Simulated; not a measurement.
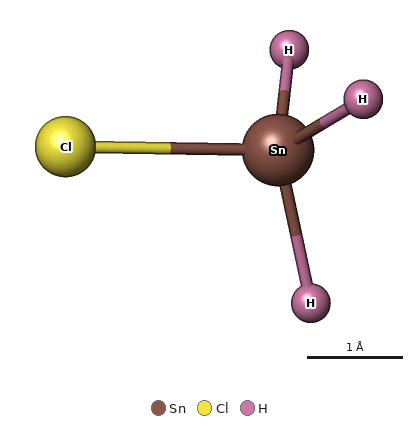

**Figure 1.** The input geometry (ball-and-stick view, seen at a tilt). Sticks mark near contacts.

# Run report: SnH₃Cl (charge +1), single-point calculation

The run: single-point calculation of SnH₃Cl, charge +1, multiplicity 2. Method and program: UKS B97M-V/def2-SVPD.

The geometry comes from this level: PBE0-D4/def2-TZVP.

## Input file
```yaml
crystal:
  periodic: [false, false, false]
  atoms:
    - {symbol: Sn, position_ang: [-0.001067, 0.001690, -0.182730]}
    - {symbol: Cl, position_ang: [0.012462, -0.019863, 2.150128]}
    - {symbol: H, position_ang: [1.629032, 0.010897, -0.665195]}
    - {symbol: H, position_ang: [-0.824319, 1.417689, -0.638028]}
    - {symbol: H, position_ang: [-0.816107, -1.410403, -0.664175]}
basis:
  gaussian: {orbitals: def2-SVPD}
total_charge: 1
magnetization: {spin_polarized: true, initial_magnetization: 1}
hamiltonian: {xc: {name: B97M-V}}
outputs: {forces: true}
```

Launched with:
```bash
dft run in.yaml --threads 4 --pin off --events-out ev --progress --plain --max-ram 3916MiB
```

## The program's output
```
Error: YAML parse error: error: line 14 column 1: unknown field `outputs`, expected one of crystal, accuracy, basis, kpoints, hamiltonian, magnetization, projection, total_charge, correlation, batch, efield, external_charges, scf, relax, neb, saddle, md, ramp, phonons, dielectric, real_time, elastic, magnetic_configurations, gw, evaluate, workflow, output, checkpoint, execution
  --> <input>:14:1
   |
12 | magnetization: {spin_polarized: true, initial_magnetization: 1}
13 | hamiltonian: {xc: {name: B97M-V}}
14 | outputs: {forces: true}
   | ^ unknown field `outputs`, expected one of crystal, accuracy, basis, kpoints, hamiltonian, magnetization, projection, total_charge, correlation, batch, efield, external_charges, scf, relax, neb, saddle, md, ramp, phonons, dielectric, real_time, elastic, magnetic_configurations, gw, evaluate, workflow, output, checkpoint, execution
```

## What the run reported

| quantity | value |
| --- | --- |
| outcome | refused by the program |
| hardware | 4 threads of Arm Neoverse V2, 23 GiB of memory available, shared host |

A setting was made wrong on purpose: key. The program refused the input: “YAML parse error: error: line 14 column 1: unknown field `outputs`, expected one of crystal, accuracy, basis, kpoints, hamiltonian, magnetization, projection, total_charge, correlation, batch, efield, external_charges, scf, relax, neb, saddle, md, ramp, phonons, dielectric, real_time, elastic, magnetic_configurations, …”

Cost: the run behind this (5 atoms in its input) lasted 0.05 s of wall time on 4 threads of Arm Neoverse V2. The machine was shared with other jobs. The program was a development build.
